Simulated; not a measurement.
Geometry relaxation, with input and output: SiH3SOF3 (part 1 of 2)

- system: SiH3SOF3
- method: RKS B3LYP-D4/def2-SVP

The input holds or restrains some coordinates. It belongs to a series of runs on one base structure; here: pulled along the bonds that form and break, towards end A. Figures and captions count atoms from 1; the log counts them from 0 in places.

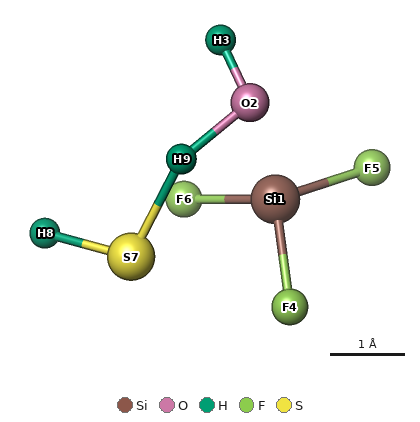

Fig. 1: The structure as given in the input (ball-and-stick view, seen at a tilt; atoms are numbered from 1 in the order of the input). Bond lengths as drawn: F–Si 1.59 Å, H–O 1.01 to 1.23 Å and H–S 1.40 to 1.57 Å.

Input file:
```yaml
crystal:
  periodic: [false, false, false]
  atoms:
    - { symbol: Si, position_ang: [0.0, 0.0, 0.0] }
    - { symbol: O, position_ang: [0.0, 0.0, 2.03] }
    - { symbol: H, position_ang: [-0.9095, -0.2814, 2.3671] }
    - { symbol: F, position_ang: [1.4994, 0.0, -0.5295] }
    - { symbol: F, position_ang: [-0.7489, 1.2974, -0.5295] }
    - { symbol: F, position_ang: [-0.7489, -1.2974, -0.5295] }
    - { symbol: S, position_ang: [1.2839, -1.9497, 0.7757] }
    - { symbol: H, position_ang: [0.4989, -3.103, 0.6585] }
    - { symbol: H, position_ang: [0.673, -1.022, 1.8816] }
basis:
  gaussian: { orbitals: def2-SVP }
hamiltonian:
  xc: b3lyp
  dispersion: d4
relax:
  f_tol: 0.15
  max_steps: 25
  restrain:
    - { distance: [0, 6], at: 3.36, k: 30.0 }
    - { distance: [8, 1], at: 2.21, k: 30.0 }
    - { distance: [0, 1], at: 1.68, k: 30.0 }
    - { distance: [8, 6], at: 1.4, k: 30.0 }
```

Launch command:
```bash
dft run input.yaml --threads 2 --pin off --max-ram 3072MiB --backend cpu --events-out ev --progress --plain --runs-dir out
```

What the program printed:
```
The last accepted step is kept in [file] (removed where the run ends without a failure and the disk answers)
Engine: dft, aarch64-unknown-linux-gnu
Functional definition: B3LYP
  parameter a0 = 0.2
  parameter ax = 0.72
  parameter ac = 0.81
  exchange = (1 - a0 - ax)*slater_x + ax*b88_x + a0*exact_x
  correlation = (1 - ac)*vwn_rpa_c + ac*lyp_c
1061 factors; integrals over basis functions are off by at most 3.5e-4 eV
mean field evaluation 1: about -28941.9697 eV, gradient 6.6e1 eV
mean field evaluation 2: about -28930.6325 eV, gradient 1.1e2 eV
mean field evaluation 4: about -28949.0983 eV, gradient 3.5e0 eV
mean field evaluation 8: about -28949.1337 eV, gradient 6.3e-2 eV
mean field evaluation 16: about -28949.1337 eV, gradient 7.8e-6 eV
mean field -28949.13374450 eV, -1063.8610426829 hartree, gradient 7.8e-6 eV, S^2 0.000000; 0 other end points of the search recorded, 0 dependent functions left out
the calculation of the forces begins
reference -28949.13396114 eV, -1063.8610506441 hartree; 34, 34 occupied and 73, 73 virtual orbitals, 1061 factors
relax step   1: F+E_penalty+E_count = -28949.48749528 eV  Δ(F+E_penalty+E_count) = +0.000e0 eV  max|allowed force component| = 3.666e0 eV/Å  E_restraint = 28.73695978 eV  max|allowed force component, restraints' pulls added| = 2.822e1 eV/Å  Δτ_max = 0.0000 Å  (28 SCF iters, accepted)
  distance Si 0 - S 6 = 2.4600 Å
  distance H 8 - O 1 = 1.2327 Å
  distance Si 0 - O 1 = 2.0300 Å
  distance H 8 - S 6 = 1.5674 Å
these checks for a lower state are left out or cut short: starts, cluster_reference, orbital_swaps, neighbouring_geometries, increment
1061 factors; integrals over basis functions are off by at most 3.8e-4 eV
mean field -28950.34042320 eV, -1063.9053873071 hartree, gradient 9.7e-6 eV, S^2 0.000000; 0 other end points of the search recorded, 0 dependent functions left out
[... from here on the field's lines of each further geometry are left out, up to the last ...]
relax step   2: F+E_penalty+E_count = -28950.69682852 eV  Δ(F+E_penalty+E_count) = -1.209e0 eV  max|allowed force component| = 3.034e0 eV/Å  E_restraint = 14.23239260 eV  max|allowed force component, restraints' pulls added| = 2.081e1 eV/Å  Δτ_max = 0.1999 Å  (34 SCF iters, accepted)
relax step   3: F+E_penalty+E_count = -28951.58588999 eV  Δ(F+E_penalty+E_count) = -8.891e-1 eV  max|allowed force component| = 4.655e0 eV/Å  E_restraint = 4.24459672 eV  max|allowed force component, restraints' pulls added| = 1.040e1 eV/Å  Δτ_max = 0.1947 Å  (34 SCF iters, accepted)
relax step   4: F+E_penalty+E_count = -28952.36506401 eV  Δ(F+E_penalty+E_count) = -7.792e-1 eV  max|allowed force component| = 4.146e0 eV/Å  E_restraint = 0.29783872 eV  max|allowed force component, restraints' pulls added| = 3.791e0 eV/Å  Δτ_max = 0.1925 Å  (30 SCF iters, accepted)
relax step   5: F+E_penalty+E_count = -28952.81999757 eV  Δ(F+E_penalty+E_count) = -4.549e-1 eV  max|allowed force component| = 1.861e0 eV/Å  E_restraint = 0.02907036 eV  max|allowed force component, restraints' pulls added| = 2.221e0 eV/Å  Δτ_max = 0.1947 Å  (28 SCF iters, accepted)
relax step   6: F+E_penalty+E_count = -28952.90332735 eV  Δ(F+E_penalty+E_count) = -8.333e-2 eV  max|allowed force component| = 7.928e-1 eV/Å  E_restraint = 0.01390221 eV  max|allowed force component, restraints' pulls added| = 5.443e-1 eV/Å  Δτ_max = 0.1997 Å  (29 SCF iters, accepted)
relax step   7: F+E_penalty+E_count = -28952.95964828 eV  Δ(F+E_penalty+E_count) = -5.632e-2 eV  max|allowed force component| = 8.320e-1 eV/Å  E_restraint = 0.01642307 eV  max|allowed force component, restraints' pulls added| = 2.561e-1 eV/Å  Δτ_max = 0.1352 Å  (29 SCF iters, accepted)
relax step   8: F+E_penalty+E_count = -28952.97501205 eV  Δ(F+E_penalty+E_count) = -1.536e-2 eV  max|allowed force component| = 7.998e-1 eV/Å  E_restraint = 0.01773045 eV  max|allowed force component, restraints' pulls added| = 2.319e-1 eV/Å  Δτ_max = 0.0782 Å  (28 SCF iters, accepted)
relax step   9: F+E_penalty+E_count = -28952.89296691 eV  Δ(F+E_penalty+E_count) = +8.205e-2 eV  max|allowed force component| = 2.437e0 eV/Å  E_restraint = 0.00536863 eV  max|allowed force component, restraints' pulls added| = 2.256e0 eV/Å  Δτ_max = 0.1948 Å  (33 SCF iters, rejected (line search))
relax step  10: F+E_penalty+E_count = -28952.98869204 eV  Δ(F+E_penalty+E_count) = -1.368e-2 eV  max|allowed force component| = 7.017e-1 eV/Å  E_restraint = 0.01626831 eV  max|allowed force component, restraints' pulls added| = 8.596e-2 eV/Å  Δτ_max = 0.0974 Å  (28 SCF iters, accepted)
relax step  11: F+E_penalty+E_count = -28952.99017922 eV  Δ(F+E_penalty+E_count) = -1.487e-3 eV  max|allowed force component| = 8.089e-1 eV/Å  E_restraint = 0.01356076 eV  max|allowed force component, restraints' pulls added| = 7.588e-1 eV/Å  Δτ_max = 0.0969 Å  (28 SCF iters, accepted)
relax step  12: F+E_penalty+E_count = -28953.00236790 eV  Δ(F+E_penalty+E_count) = -1.219e-2 eV  max|allowed force component| = 6.201e-1 eV/Å  E_restraint = 0.01402916 eV  max|allowed force component, restraints' pulls added| = 3.495e-1 eV/Å  Δτ_max = 0.1343 Å  (28 SCF iters, accepted)
relax step  13: F+E_penalty+E_count = -28953.01389707 eV  Δ(F+E_penalty+E_count) = -1.153e-2 eV  max|allowed force component| = 8.146e-1 eV/Å  E_restraint = 0.01515294 eV  max|allowed force component, restraints' pulls added| = 2.282e-1 eV/Å  Δτ_max = 0.1084 Å  (29 SCF iters, accepted)
relax step  14: F+E_penalty+E_count = -28953.01968926 eV  Δ(F+E_penalty+E_count) = -5.792e-3 eV  max|allowed force component| = 8.476e-1 eV/Å  E_restraint = 0.01609706 eV  max|allowed force component, restraints' pulls added| = 3.077e-1 eV/Å  Δτ_max = 0.0540 Å  (24 SCF iters, accepted)
relax step  15: F+E_penalty+E_count = -28952.98895336 eV  Δ(F+E_penalty+E_count) = +3.074e-2 eV  max|allowed force component| = 1.644e0 eV/Å  E_restraint = 0.01406645 eV  max|allowed force component, restraints' pulls added| = 1.593e0 eV/Å  Δτ_max = 0.1951 Å  (28 SCF iters, rejected (line search))
relax step  16: F+E_penalty+E_count = -28953.02758478 eV  Δ(F+E_penalty+E_count) = -7.896e-3 eV  max|allowed force component| = 6.317e-1 eV/Å  E_restraint = 0.01475700 eV  max|allowed force component, restraints' pulls added| = 1.223e-1 eV/Å  Δτ_max = 0.0974 Å  (25 SCF iters, accepted)
relax step  17: F+E_penalty+E_count = -28953.02881455 eV  Δ(F+E_penalty+E_count) = -1.230e-3 eV  max|allowed force component| = 6.927e-1 eV/Å  E_restraint = 0.01378093 eV  max|allowed force component, restraints' pulls added| = 6.521e-1 eV/Å  Δτ_max = 0.0961 Å  (27 SCF iters, accepted)
relax step  18: F+E_penalty+E_count = -28953.04458780 eV  Δ(F+E_penalty+E_count) = -1.577e-2 eV  max|allowed force component| = 7.024e-1 eV/Å  E_restraint = 0.01366183 eV  max|allowed force component, restraints' pulls added| = 1.249e-1 eV/Å  Δτ_max = 0.1500 Å  (26 SCF iters, accepted)
relax step  19: F+E_penalty+E_count = -28953.03072684 eV  Δ(F+E_penalty+E_count) = +1.386e-2 eV  max|allowed force component| = 8.626e-1 eV/Å  E_restraint = 0.01026362 eV  max|allowed force component, restraints' pulls added| = 7.535e-1 eV/Å  Δτ_max = 0.1505 Å  (27 SCF iters, rejected (line search))
relax step  20: F+E_penalty+E_count = -28953.04599657 eV  Δ(F+E_penalty+E_count) = -1.409e-3 eV  max|allowed force component| = 6.229e-1 eV/Å  E_restraint = 0.01313118 eV  max|allowed force component, restraints' pulls added| = 1.846e-1 eV/Å  Δτ_max = 0.0732 Å  (24 SCF iters, accepted)
the calculation of the forces begins
reference -28952.71096731 eV, -1063.9925031962 hartree; 34, 34 occupied and 73, 73 virtual orbitals, 1061 factors
relax step  21: F+E_penalty+E_count = -28953.04877059 eV  Δ(F+E_penalty+E_count) = -2.774e-3 eV  max|allowed force component| = 6.101e-1 eV/Å  E_restraint = 0.01450122 eV  max|allowed force component, restraints' pulls added| = 6.732e-2 eV/Å  Δτ_max = 0.0449 Å  (23 SCF iters, accepted)
  distance Si 0 - S 6 = 3.3637 Å
  distance H 8 - O 1 = 2.2125 Å
  distance Si 0 - O 1 = 1.6582 Å
  distance H 8 - S 6 = 1.3783 Å
1061 factors; integrals over basis functions are off by at most 4.9e-4 eV
mean field evaluation 160: about -28952.7084 eV, gradient 9.9e-2 eV
```

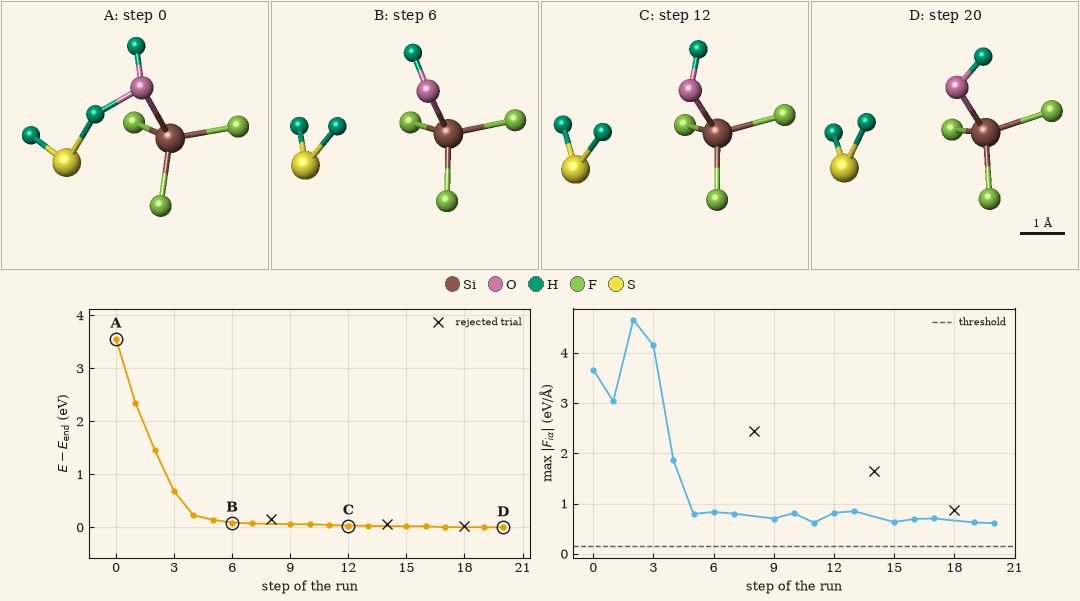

Fig. 2: Frames of the restrained relaxation (ball-and-stick view, seen at an oblique angle) above the curves, on which the letters mark them (the first geometry is step 0 here and step 1 in the log).

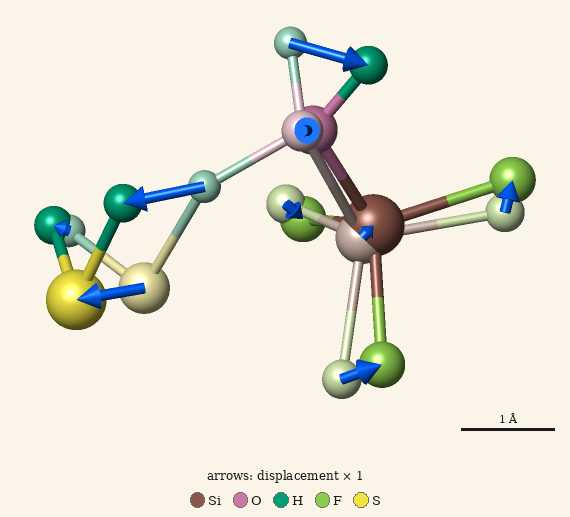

Fig. 3: Start (faint) and end (solid) with the displacements as blue arrows, at true length (ball-and-stick view, seen at an oblique angle). The two geometries are laid on each other by the best rigid fit. Over 20 geometry steps the energy falls by 3.561 eV. Largest force component: 3.7 eV/Å at the start, 0.61 eV/Å at the end. The line search rejected the trial steps at points 8, 14, 18 (counted from 0) and went back. The largest moves after the best rigid fit, 0.90 Å, are those of H3 and H9. Largest moves by element: H 0.90 Å, S 0.76 Å, F 0.49 Å, O 0.43 Å, Si 0.18 Å. Among the contacts that change: O2–H9 1.233 → 2.213 Å, Si1–O2 2.030 → 1.658 Å, S7–H9 1.567 → 1.378 Å, S7–H8 1.400 → 1.352 Å. Among the angles that change: H8–S7–H9 109.2° → 92.0°, Si1–O2–H3 109.5° → 114.5°, O2–Si1–F4 109.5° → 113.1°. (Atoms are counted from 1 in the order of the input.)

```
mean field -28952.71074702 eV, -1063.9924951007 hartree, gradient 3.2e-5 eV, S^2 0.000000; 1 other end points of the search recorded, 0 dependent functions left out
the calculation of the forces begins
reference -28952.71096731 eV, -1063.9925031962 hartree; 34, 34 occupied and 73, 73 virtual orbitals, 1061 factors
Total energy: -28953.04899088 eV, -1064.0049253334 hartree
Atom 0 at    -0.147199     0.102972     0.034617 Å, force    -0.127233     0.044986     0.608436 eV/Å
Atom 1 at    -0.250991    -0.066195     1.680857 Å, force    -0.048433     0.166833    -0.610133 eV/Å
Atom 2 at    -0.836513     0.572169     2.114632 Å, force     0.067325    -0.061793    -0.057762 eV/Å
Atom 3 at     1.322551     0.461503    -0.466177 Å, force    -0.013141    -0.023312     0.005858 eV/Å
Atom 4 at    -1.090669     1.338149    -0.372628 Å, force    -0.014912     0.022555    -0.015856 eV/Å
Atom 5 at    -0.710505    -1.172686    -0.745336 Å, force     0.029215     0.008732     0.017176 eV/Å
Atom 6 at     1.669453    -2.540631     1.047415 Å, force    -0.209728     0.247722     0.486194 eV/Å
Atom 7 at     0.539375    -3.234789     0.786210 Å, force    -0.004363    -0.006915    -0.001038 eV/Å
Atom 8 at     1.052399    -1.816590     2.044811 Å, force     0.321271    -0.398809    -0.432873 eV/Å
Dipole moment:    -0.350028     0.092449     0.439197 e Å
```

Trajectory as extended XYZ (Å, eV, eV/Å), 21 frames, from step=1 to step=21:
```
9
Properties=species:S:1:pos:R:3:forces:R:3 step=1 energy=-28949.48750
Si    0.0000    0.0000    0.0000    1.3565  -2.4335   2.6166
O     0.0000    0.0000    2.0300   -2.3867   1.2646  -1.7379
H    -0.9095   -0.2814    2.3671    1.3866   0.5535  -0.4838
F     1.4994    0.0000   -0.5295    0.6540   3.3835  -1.5105
F    -0.7489    1.2974   -0.5295   -0.0992   0.1020   0.4329
F    -0.7489   -1.2974   -0.5295   -2.8250   0.7009  -1.3978
S     1.2839   -1.9497    0.7757    1.5766  -3.6662   1.5667
H     0.4989   -3.1030    0.6585    0.2793   1.0294   0.5742
H     0.6730   -1.0220    1.8816    0.0580  -0.9341  -0.0603
9
Properties=species:S:1:pos:R:3:forces:R:3 step=2 energy=-28950.69683
Si   -0.0457    0.0659    0.0225    1.8687  -3.0335   3.0220
O    -0.0827    0.1155    1.9604   -1.2570   0.2857  -2.7815
H    -0.9098   -0.2734    2.3646    0.8511   0.6532  -0.7856
F     1.4795    0.0344   -0.5280   -0.8422   2.0647  -0.2179
F    -0.7666    1.3252   -0.5361   -0.7780   1.2899  -0.2971
F    -0.7691   -1.2687   -0.5313   -1.1478   1.1486  -0.2254
S     1.3909   -2.0960    0.8600    0.8267  -1.1654   1.6549
H     0.4937   -3.1076    0.6641   -0.0820   0.4620   0.5812
H     0.7576   -1.1513    1.8483    0.5603  -1.7054  -0.9505
9
Properties=species:S:1:pos:R:3:forces:R:3 step=3 energy=-28951.58589
Si   -0.1020    0.1461    0.0597    2.8798  -4.6550   2.8994
O    -0.1706    0.2368    1.8656   -1.1881  -0.5367  -2.3393
H    -0.9035   -0.2648    2.3490    1.1811   0.9779  -1.2606
F     1.4497    0.0524   -0.5154   -1.8513   1.5212   0.5960
F    -0.7873    1.3591   -0.5507   -1.5382   2.6608  -1.1978
F    -0.7687   -1.2445   -0.5193   -0.3816   1.6612   0.4627
S     1.4814   -2.2199    0.9323    0.6935  -0.5355   1.1882
H     0.4891   -3.1050    0.6711   -0.2037   0.3050   0.4495
H     0.8597   -1.3163    1.8322    0.4085  -1.3990  -0.7981
```

Time and hardware: the B3LYP-D4/def2-SVP relaxation behind this (9 atoms in its input) needed 63 s of wall time on 2 threads of Arm Neoverse V1, with a peak memory of 0.24 GiB. The host was shared, so the time is rough. The program was a development build.
